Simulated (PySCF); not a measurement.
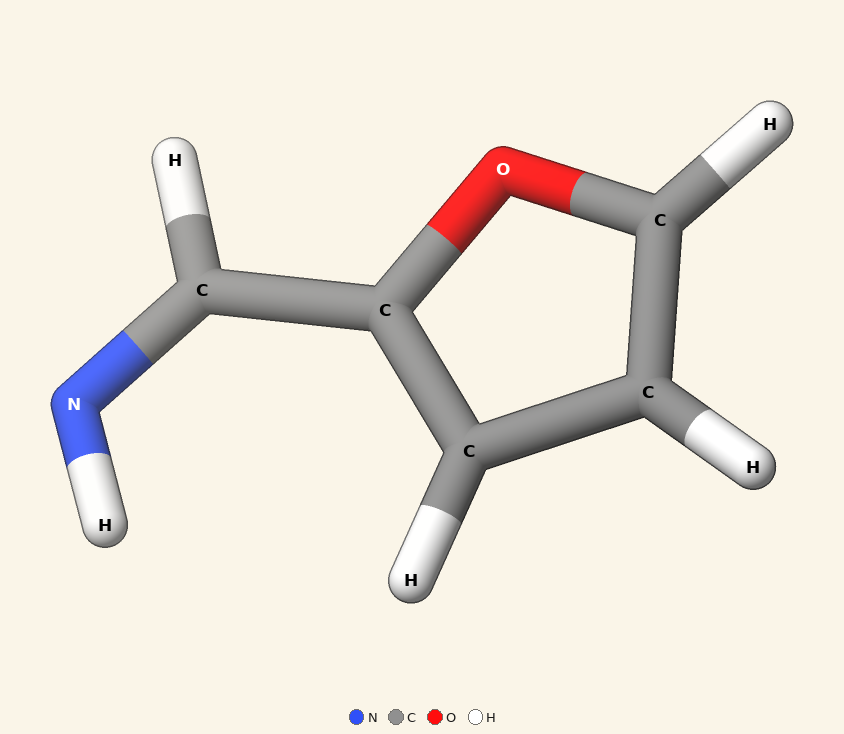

The computed structure is the end point of a GFN2-xTB optimisation. No frequency run is at hand to confirm it as a minimum. Method: PBE0/def2-SVPD, gas phase (PySCF 2.14.0). Excitations: vertical, linear response.

Computed properties:

The species is C₅H₅NO (`[H]/N=C\c1ccco1`).
- dipole moment: 3.26 D
- HOMO energy (Kohn–Sham orbital): −6.88 eV
- LUMO energy (Kohn–Sham orbital): −1.48 eV
- HOMO–LUMO gap: 5.41 eV
- mean static polarisability: 70.1 bohr³
- lowest vertical singlet excitation: 4.53 eV
- its oscillator strength: 0.003
- brightest of the 6 lowest singlets: 4.98 eV
- its oscillator strength: 0.39

Cost: the TDDFT PBE0/def2-SVPD run behind this (12 atoms in its input) took 23 s on one thread of Arm Neoverse V1, with a peak memory of 0.74 GiB. The host was shared with other jobs.
